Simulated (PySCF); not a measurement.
## Geometry relaxation of C$_{2}$H$_{11}$B$_{5}$ (part 1 of 2)

System: C$_{2}$H$_{11}$B$_{5}$ (nido-B5H9 (vinyl for H, site b on B)).
Method: PBE0-D3(BJ)/def2-SVP geometry optimisation from the GFN2-xTB point and Hessian, gas phase (PySCF 2.14.0).

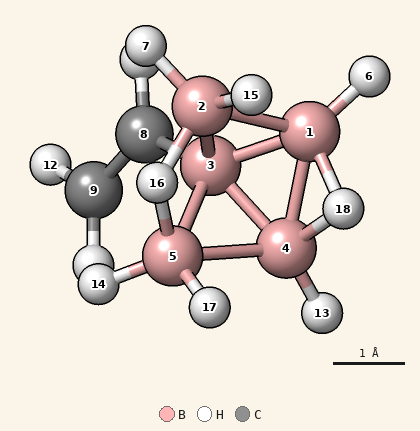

**Figure 1.** The structure as given in the input (ball-and-stick view, seen at a tilt; atoms are numbered from 1 in the order of the input). Bond lengths as drawn: B–B 1.63 to 1.88 Å, B–C 1.56 Å, B–H 1.17 to 1.33 Å, C–C 1.33 Å and C–H 1.08 to 1.09 Å.

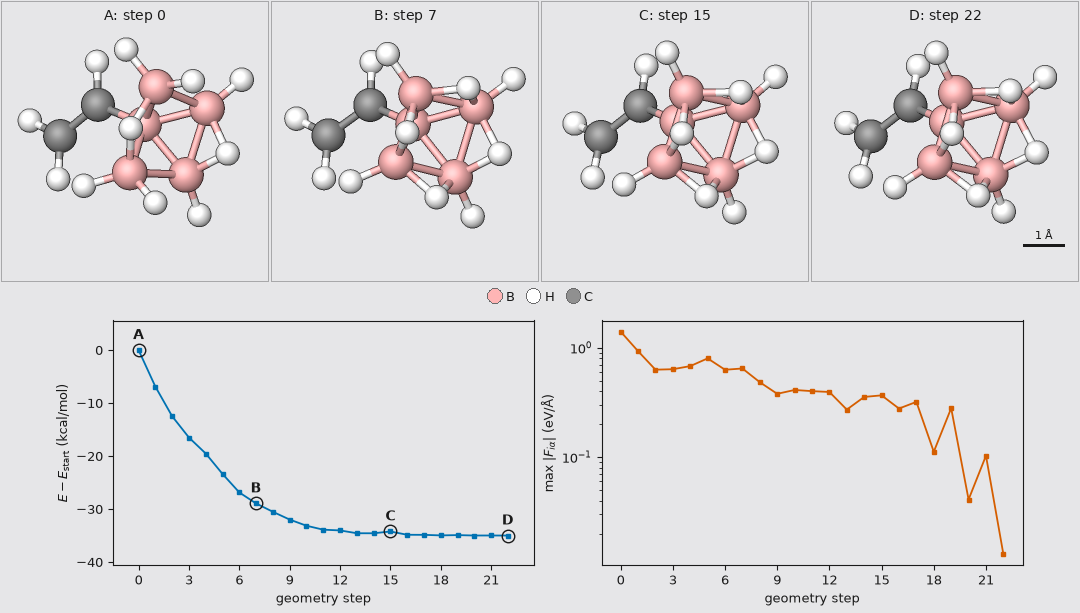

**Figure 2.** Frames of the relaxation (ball-and-stick view, seen at a tilt) above the curves, on which the letters mark them (steps are counted from 0).

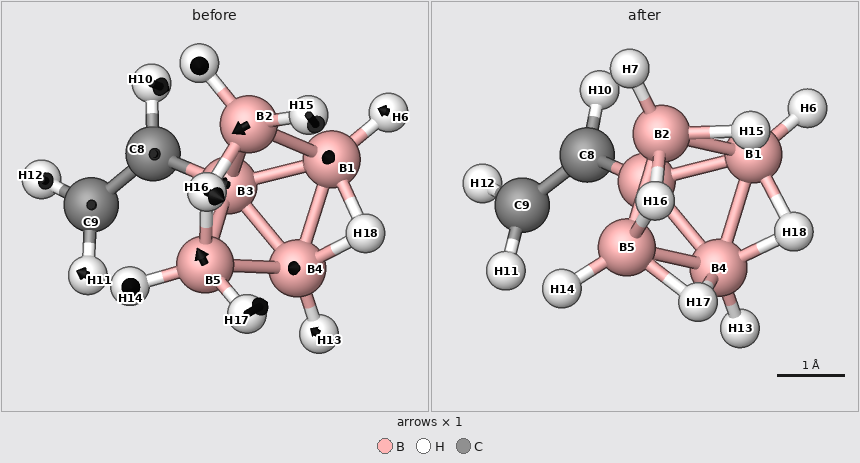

**Figure 3.** Before (left) and after (right) the relaxation, at one scale (ball-and-stick view, seen at a tilt). The black arrows give the displacements, at true length. Over 22 geometry steps the energy falls by 35.0 kcal/mol. Largest force component: 1.4 eV/Å at the start, 0.013 eV/Å at the end. The atom that moves furthest after the best rigid fit is H17 (0.65 Å). Largest moves by element: H 0.65 Å, B 0.30 Å, C 0.19 Å. Among the contacts that change: B1–H15 2.194 → 1.355 Å, B4–H17 2.191 → 1.356 Å, B2–B5 2.213 → 1.793 Å, B3–B5 1.875 → 1.705 Å. New bonds form: B1–H15 (2.19 → 1.35 Å), B4–H17 (2.19 → 1.36 Å). Among the angles that change: B1–B2–H15 88.8° → 48.6°, B2–H16–B5 114.7° → 82.9°, B3–B2–H15 137.2° → 106.2°. (Atoms are counted from 1 in the order of the input.)

These pictures come from the run below.

Input:
```
{"job": {"xc": "PBE0", "basis": "def2-SVP", "kind": "refine"}, "charge": 0, "multiplicity": 1}
B     -1.291725     1.084301    -0.437304
B      0.131650     1.571998     0.670602
B     -0.362012    -0.139224     0.096835
B     -0.403512     0.073963    -1.514527
B      1.272591     0.283227    -0.719529
H     -2.368281     1.525632    -0.316214
H      0.240103     1.523877     1.844878
C     -0.473425    -1.298734     1.132832
C      0.055062    -2.511745     1.012494
H     -1.057814    -1.110209     2.029990
H      0.651527    -2.782456     0.155625
H     -0.078352    -3.286098     1.753109
H     -0.565649    -0.521962    -2.507661
H      2.060480    -0.520069    -0.366651
H      0.018055     2.691068     0.280338
H      1.301286     1.257388     0.162931
H      1.632618     0.862645    -1.695506
H     -0.829365     1.321589    -1.650215
```

The first line tells a small driver script what to run in PySCF; the rest is the geometry in Å.

Command:
```bash
OMP_NUM_THREADS=1 python <driver script> task.json out
```

What the program printed:
```
step      E/eV     max force
  0     -5621.70493   1.5842
  1     -5622.00407   0.9963
  2     -5622.24619   0.6396
  3     -5622.42017   0.6950
  4     -5622.55084   0.8200
  5     -5622.71791   0.9145
  6     -5622.86924   0.7072
  7     -5622.95936   0.8687
  8     -5623.02754   0.5591
  9     -5623.09117   0.4472
 10     -5623.14144   0.5076
 11     -5623.17384   0.4516
 12     -5623.17983   0.5211
 13     -5623.20291   0.3603
 14     -5623.20319   0.4796
 15     -5623.18845   0.4388
 16     -5623.21547   0.2977
 17     -5623.21599   0.3729
 18     -5623.22052   0.1240
 19     -5623.21814   0.2805
 20     -5623.22142   0.0509
 21     -5623.22126   0.1037
 22     -5623.22185   0.0137
```

Trajectory as extended XYZ (Å, eV, eV/Å), 23 frames, from step=0 to step=22:
```
18
Properties=species:S:1:pos:R:3:forces:R:3 step=0 energy=-5621.70493
B    -1.2917    1.0843   -0.4373    0.8320  -0.0590  -0.0730
B     0.1316    1.5720    0.6706   -0.4370  -1.4030  -0.5530
B    -0.3620   -0.1392    0.0968    0.7140  -0.2240   0.7760
B    -0.4035    0.0740   -1.5145    0.2640   0.5580   0.5280
B     1.2726    0.2832   -0.7195   -1.3920  -0.3330   0.6790
H    -2.3683    1.5256   -0.3162   -0.6720   0.3610   0.0050
H     0.2401    1.5239    1.8449    0.1630  -0.2130   0.5850
C    -0.4734   -1.2987    1.1328   -0.1090   0.4160  -0.1250
C     0.0551   -2.5117    1.0125    0.0800   0.0000  -0.1360
H    -1.0578   -1.1102    2.0300   -0.2280   0.1750   0.2850
H     0.6515   -2.7825    0.1556    0.3900  -0.1440  -0.4990
H    -0.0784   -3.2861    1.7531   -0.1300  -0.3390   0.4140
H    -0.5656   -0.5220   -2.5077   -0.0940  -0.2940  -0.7040
H     2.0605   -0.5201   -0.3667    0.3370  -0.4000   0.3750
H     0.0181    2.6911    0.2803   -0.2300   0.4340  -0.6280
H     1.3013    1.2574    0.1629    0.8370   0.6010   0.1140
H     1.6326    0.8626   -1.6955   -0.2760   0.4550  -0.6090
H    -0.8294    1.3216   -1.6502   -0.0470   0.4090  -0.4340
18
Properties=species:S:1:pos:R:3:forces:R:3 step=1 energy=-5622.00407
B    -1.2734    1.0956   -0.4376    0.4730   0.1270   0.0830
B     0.1468    1.5279    0.6559    0.1070  -0.9300  -0.3410
B    -0.3358   -0.1358    0.1052    0.1270  -0.2360   0.4540
B    -0.4106    0.0905   -1.5140    0.4580   0.2510   0.2410
B     1.2411    0.2788   -0.6746   -0.7340   0.0200   0.5750
H    -2.3541    1.5515   -0.3071   -0.4160   0.2450  -0.0270
H     0.2644    1.4838    1.8380    0.1380  -0.1100   0.3580
C    -0.4859   -1.3052    1.1277   -0.1010   0.2690  -0.0730
C     0.0657   -2.5114    1.0149    0.0610  -0.0250  -0.0930
H    -1.1016   -1.1216    2.0098   -0.1450   0.1040   0.1690
H     0.6914   -2.7699    0.1673    0.2740  -0.0800  -0.2940
H    -0.0761   -3.2924    1.7547   -0.1070  -0.2250   0.2540
H    -0.5749   -0.5137   -2.5141   -0.0500  -0.1550  -0.4530
H     2.0557   -0.5081   -0.3149    0.2010  -0.2350   0.2160
H    -0.0183    2.6572    0.2620   -0.2620   0.1100  -0.4720
H     1.3616    1.3333    0.1384    0.3960   0.4380  -0.0840
H     1.5613    0.8167   -1.7091   -0.3710   0.2180  -0.3200
H    -0.8242    1.3481   -1.6705   -0.0500   0.2140  -0.1900
18
Properties=species:S:1:pos:R:3:forces:R:3 step=2 energy=-5622.24619
B    -1.2583    1.1143   -0.4506    0.2520   0.2770   0.2790
B     0.1893    1.4474    0.6532    0.2630  -0.1660  -0.1690
B    -0.3459   -0.1348    0.1112    0.0510  -0.3060   0.0940
B    -0.3753    0.1011   -1.5185    0.2030   0.2100  -0.1180
B     1.2133    0.2915   -0.6385   -0.0770   0.0790   0.6300
H    -2.3554    1.5638   -0.3270   -0.1190   0.1600  -0.0220
H     0.3155    1.4027    1.8439    0.1290   0.0170   0.0980
C    -0.5102   -1.3040    1.1266   -0.0680  -0.0330  -0.0410
C     0.0708   -2.5022    1.0321   -0.0030  -0.0100  -0.0390
H    -1.1402   -1.1083    2.0008   -0.0880  -0.0170   0.0560
H     0.7285   -2.7542    0.1966    0.0690  -0.0210  -0.0690
H    -0.0795   -3.2808    1.7812   -0.0210  -0.1010   0.0980
H    -0.5709   -0.4904   -2.5359    0.0600   0.0090  -0.1780
H     2.0485   -0.5009   -0.3072    0.0910  -0.0260   0.0620
H    -0.0760    2.5846    0.2622   -0.2610  -0.2460  -0.3240
H     1.4228    1.4036    0.1023   -0.0080   0.1880  -0.1800
H     1.4752    0.8133   -1.7221   -0.4970  -0.0230  -0.0650
H    -0.8188    1.3784   -1.6783    0.0250   0.0070  -0.1120
18
Properties=species:S:1:pos:R:3:forces:R:3 step=3 energy=-5622.42017
B    -1.2387    1.1301   -0.4173    0.0080   0.3830   0.0350
B     0.2233    1.4104    0.6408    0.4090   0.0060   0.1520
B    -0.3360   -0.1554    0.0960   -0.2080  -0.0110   0.1210
B    -0.3602    0.1429   -1.5355    0.4470  -0.0140  -0.2140
B     1.1962    0.2867   -0.5773    0.3770   0.2000   0.0650
H    -2.3595    1.5510   -0.3070    0.1350   0.1320  -0.0130
H     0.3739    1.3778    1.8362    0.0600   0.1380  -0.0860
C    -0.5336   -1.3150    1.1143   -0.0380  -0.2310   0.0310
C     0.0782   -2.5033    1.0468   -0.0420   0.0390  -0.0310
H    -1.1939   -1.1079    1.9697    0.0030  -0.1360  -0.0810
H     0.7747   -2.7420    0.2290   -0.1170   0.0060   0.1340
H    -0.0846   -3.2811    1.8000    0.0380  -0.0220  -0.0160
H    -0.5591   -0.4346   -2.5714    0.0710   0.1010   0.0350
H     2.0494   -0.5051   -0.2679    0.0360   0.1470  -0.0400
H    -0.1284    2.5393    0.2278   -0.2590  -0.5040  -0.2410
H     1.4554    1.4685    0.0558   -0.2750  -0.0430  -0.1610
H     1.3937    0.7558   -1.7296   -0.6360  -0.1750   0.2190
H    -0.8177    1.4073   -1.6781   -0.0090  -0.0140   0.0910
18
Properties=species:S:1:pos:R:3:forces:R:3 step=4 energy=-5622.55084
B    -1.2131    1.1418   -0.4092   -0.1530   0.4730  -0.0250
B     0.2376    1.3834    0.6412    0.4030   0.2260   0.3940
B    -0.3221   -0.1654    0.0994   -0.2160   0.0970  -0.0090
B    -0.3262    0.1487   -1.5370    0.4360   0.0420  -0.3420
B     1.1980    0.3108   -0.5503    0.6520  -0.0660  -0.0710
H    -2.3400    1.5655   -0.3074    0.2500   0.0450  -0.0080
H     0.3766    1.3914    1.8419    0.0670   0.1930  -0.1930
C    -0.5278   -1.3281    1.1136   -0.0780  -0.1780   0.0550
C     0.0565   -2.5293    1.0507   -0.0530  -0.0750   0.0580
H    -1.1683   -1.1017    1.9785   -0.0230  -0.1470  -0.0680
H     0.7384   -2.7970    0.2302   -0.1140   0.0130   0.1140
H    -0.1192   -3.2939    1.8200    0.0750   0.0530  -0.1130
H    -0.5397   -0.4364   -2.5726    0.1210   0.1630   0.1490
H     2.0948   -0.4624   -0.2898   -0.0940   0.2890  -0.1170
H    -0.1705    2.4951    0.1826   -0.2930  -0.6790  -0.1900
H     1.4673    1.4974    0.0555   -0.3100  -0.0350  -0.1360
H     1.3041    0.8002   -1.7280   -0.6650  -0.3530   0.3250
H    -0.8130    1.4052   -1.6874   -0.0040  -0.0620   0.1760
18
Properties=species:S:1:pos:R:3:forces:R:3 step=5 energy=-5622.71791
B    -1.1910    1.1836   -0.4070   -0.1670   0.5510   0.1230
B     0.2682    1.3499    0.6463    0.2610   0.5090   0.5530
B    -0.3419   -0.1589    0.1198   -0.1390   0.0910  -0.2540
B    -0.2944    0.1595   -1.5294    0.3170   0.0010  -0.5100
B     1.1862    0.2962   -0.5118    0.7250  -0.1200  -0.1160
H    -2.3215    1.6184   -0.3158    0.3680  -0.0490  -0.0120
H     0.4293    1.3924    1.8469    0.0220   0.2890  -0.2950
C    -0.5621   -1.3408    1.1125   -0.0080  -0.2580   0.0260
C     0.0702   -2.5205    1.0469   -0.0900  -0.0160   0.0560
H    -1.2291   -1.1440    1.9668    0.0200  -0.1740  -0.1180
H     0.7810   -2.7523    0.2345   -0.2110   0.0400   0.2170
H    -0.0894   -3.3006    1.8062    0.0730   0.0830  -0.1570
H    -0.5344   -0.4306   -2.5648    0.1420   0.2170   0.2920
H     2.0973   -0.4621   -0.2541   -0.0910   0.3260  -0.2290
H    -0.2209    2.4410    0.1493   -0.2810  -0.7990  -0.1660
H     1.4695    1.5272    0.0150   -0.3330  -0.1810  -0.0860
H     1.2200    0.7470   -1.7376   -0.6860  -0.3950   0.4580
H    -0.8037    1.4197   -1.6916    0.0790  -0.1150   0.2170
18
Properties=species:S:1:pos:R:3:forces:R:3 step=6 energy=-5622.86924
B    -1.1597    1.2397   -0.4029   -0.2900   0.2530   0.0780
B     0.2818    1.3110    0.6662    0.1510   0.3180   0.4830
B    -0.3641   -0.1624    0.1127   -0.1010   0.2600  -0.3940
B    -0.2564    0.1860   -1.5466   -0.0590  -0.0830  -0.3820
B     1.1746    0.2699   -0.4815    0.5910  -0.2450  -0.0510
H    -2.3022    1.6668   -0.3348    0.5090  -0.1040   0.0220
H     0.4513    1.3732    1.8631    0.0190   0.3820  -0.3040
C    -0.5878   -1.3479    1.1014    0.0860  -0.4760   0.0150
C     0.0916   -2.5069    1.0571   -0.2230   0.0950   0.1200
H    -1.2634   -1.1614    1.9511    0.0170  -0.1890  -0.1240
H     0.8142   -2.7243    0.2508   -0.2190   0.0460   0.2230
H    -0.0350   -3.2826    1.8305    0.0420   0.1430  -0.2180
H    -0.5364   -0.4048   -2.5805    0.2060   0.2840   0.4340
H     2.0991   -0.4794   -0.2481   -0.0750   0.3770  -0.2980
H    -0.2660    2.3794    0.1346   -0.2490  -0.6290  -0.2060
H     1.4448    1.5159   -0.0092   -0.0950  -0.0600   0.0020
H     1.1284    0.7069   -1.7353   -0.4590  -0.2880   0.3520
H    -0.7815    1.4462   -1.6968    0.1480  -0.0850   0.2470
18
Properties=species:S:1:pos:R:3:forces:R:3 step=7 energy=-5622.95936
B    -1.1456    1.2558   -0.3966   -0.3550   0.2320   0.0360
B     0.2913    1.2881    0.6704    0.0590   0.5910   0.6340
B    -0.3644   -0.1642    0.1165   -0.1260   0.0340  -0.3250
B    -0.2371    0.1949   -1.5458   -0.1610  -0.1310  -0.3160
B     1.1743    0.2659   -0.4513    0.6460  -0.2730  -0.2420
H    -2.2823    1.6926   -0.3319    0.4130  -0.1960   0.0180
H     0.4595    1.4160    1.8656   -0.0150   0.3690  -0.4070
C    -0.5896   -1.3601    1.0994   -0.0270  -0.2050  -0.0240
C     0.0793   -2.5193    1.0501   -0.1410  -0.1050   0.1850
H    -1.2400   -1.1727    1.9641   -0.0700  -0.1280  -0.0420
H     0.7763   -2.7455    0.2311   -0.0780   0.0000   0.0940
H    -0.0238   -3.2866    1.8359    0.0000   0.1480  -0.2400
H    -0.5146   -0.3871   -2.5821    0.1390   0.2080   0.4240
H     2.1210   -0.4614   -0.2369   -0.0970   0.3770  -0.3290
H    -0.3267    2.3263    0.0755    0.0140  -0.4360  -0.0080
H     1.4479    1.5374   -0.0158   -0.2090  -0.1950   0.0280
H     1.0708    0.6890   -1.7291   -0.1270  -0.1590   0.3070
H    -0.7632    1.4560   -1.6872    0.1350  -0.1310   0.2060
18
Properties=species:S:1:pos:R:3:forces:R:3 step=8 energy=-5623.02754
B    -1.1358    1.2788   -0.3820   -0.3420  -0.1200  -0.0970
B     0.3007    1.3000    0.6786    0.0260   0.1750   0.4840
B    -0.3756   -0.1639    0.1353    0.1140   0.1690  -0.2500
B    -0.2398    0.1906   -1.5294   -0.3180  -0.0970  -0.2300
B     1.1770    0.2502   -0.4553    0.2250  -0.1220   0.1090
H    -2.2621    1.7278   -0.3173    0.2900  -0.1930   0.0140
H     0.4827    1.4983    1.8644   -0.0420   0.2870  -0.4780
C    -0.6181   -1.3840    1.0950    0.0170  -0.1670   0.0100
C     0.0868   -2.5255    1.0472   -0.0930   0.0430   0.0250
H    -1.3121   -1.2378    1.9405    0.0730  -0.1160  -0.1880
H     0.8211   -2.7230    0.2461   -0.2020   0.0690   0.2240
H    -0.0151   -3.3064    1.8158   -0.0440   0.0800  -0.1800
H    -0.5245   -0.3943   -2.5559    0.0940   0.1500   0.3330
H     2.1399   -0.4496   -0.2489   -0.0550   0.2740  -0.3220
H    -0.3231    2.3093    0.0176    0.1630  -0.1600   0.2000
H     1.4327    1.5205   -0.0207    0.0120  -0.0370  -0.0350
H     1.0481    0.6801   -1.7295   -0.0060  -0.1360   0.2890
H    -0.7494    1.4540   -1.6694    0.0870  -0.1000   0.0930
18
Properties=species:S:1:pos:R:3:forces:R:3 step=9 energy=-5623.09117
B    -1.1419    1.2568   -0.3824    0.1210  -0.0160   0.1250
B     0.3069    1.3208    0.6938   -0.0010   0.1490   0.0710
B    -0.3473   -0.1535    0.1559   -0.0850  -0.2640   0.0280
B    -0.2313    0.1757   -1.5158   -0.1600   0.0350   0.1090
B     1.1927    0.2625   -0.4445    0.2630  -0.0240   0.0980
H    -2.2653    1.6837   -0.3154    0.0800  -0.1020   0.0290
H     0.5118    1.5845    1.8576   -0.0750   0.1880  -0.3560
C    -0.6182   -1.3915    1.1002   -0.1690   0.3790  -0.0520
C     0.0461   -2.5450    1.0335    0.1190  -0.2540  -0.0270
H    -1.3050   -1.2584    1.9490   -0.0090   0.0200  -0.1050
H     0.7601   -2.7481    0.2265    0.0230  -0.0020   0.0400
H    -0.0674   -3.3319    1.7877   -0.0910  -0.0300  -0.0760
H    -0.4873   -0.4230   -2.5247   -0.0660  -0.0200   0.0800
H     2.2064   -0.3841   -0.2848   -0.2350   0.2520  -0.2850
H    -0.3135    2.3094    0.0058   -0.0110  -0.2270   0.1350
H     1.4275    1.5387   -0.0314    0.0190   0.0030  -0.0280
H     1.0041    0.7002   -1.7202    0.2750  -0.0910   0.2340
H    -0.7451    1.4284   -1.6586    0.0040   0.0040  -0.0210
```

Run time: the PySCF run behind this (18 atoms in its input) took 3.8 min on one thread of AMD EPYC 9R45, with a peak memory of 0.62 GiB. The host was shared with other jobs, which can slow a run.
